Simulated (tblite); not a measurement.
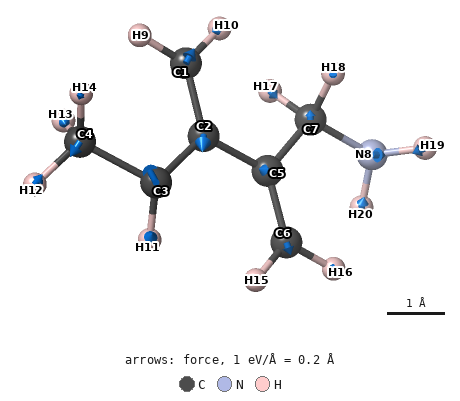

Starting geometry of C$_{7}$H$_{12}$N (multiplicity 2) with the computed forces as blue arrows. The picture is a ball-and-stick view, seen at a tilt.

The calculation used GFN2-xTB geometry optimisation, gas phase (tblite). 

**Is this structure relaxed? If not, where do the atoms go?**

It isn't relaxed: the largest force vector, on C3, is 4.15 eV/Å. The final displacements have little in common with the starting forces (cosine between the two patterns 0.21). The atom that moves furthest after the best rigid fit is H10 (1.16 Å). Largest moves by element: H 1.16 Å, C 0.81 Å, N 0.39 Å. Among the contacts that change: C2–C3 1.505 → 1.389 Å, C3–C4 1.526 → 1.485 Å, C7–H17 1.135 → 1.096 Å, C4–H12 1.126 → 1.087 Å. Bond angles that change, for instance: C2–C3–C4 105.6° → 125.0°, C2–C3–H11 107.2° → 118.0°, H19–N8–H20 115.4° → 107.8°. Among other motions, groups turn about C2–C5 by about 50°, C7–N8 by about 25°. Over 118 geometry steps the energy falls by 34.2 kcal/mol. The run took 0.82 s on 1 thread of Arm Neoverse V1, with other jobs on the host.
